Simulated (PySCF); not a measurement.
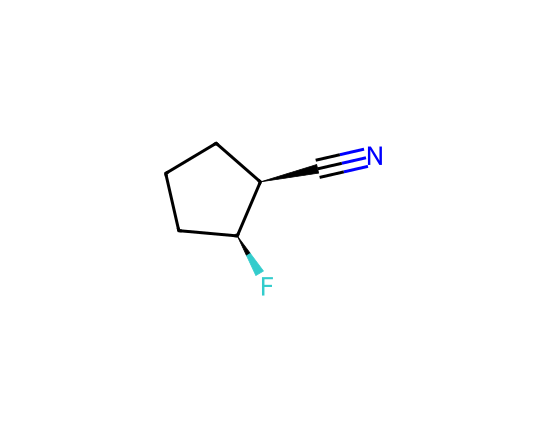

The picture comes from a calculation with PySCF.

Transcribe the drawing into SMILES.

Answer. N#C[C@@H]1CCC[C@@H]1F

Give the formula, hydrogens included.

Answer. C6H8FN.

An optimisation with PBE0-D3(BJ)/def2-SVP gave a structure of which point group?

Answer. C1.

Timing: the PBE0-D3(BJ)/def2-SVP geometry optimisation behind this needed 1.8 min (wall time) on one thread of Arm Neoverse V1. Shared host.
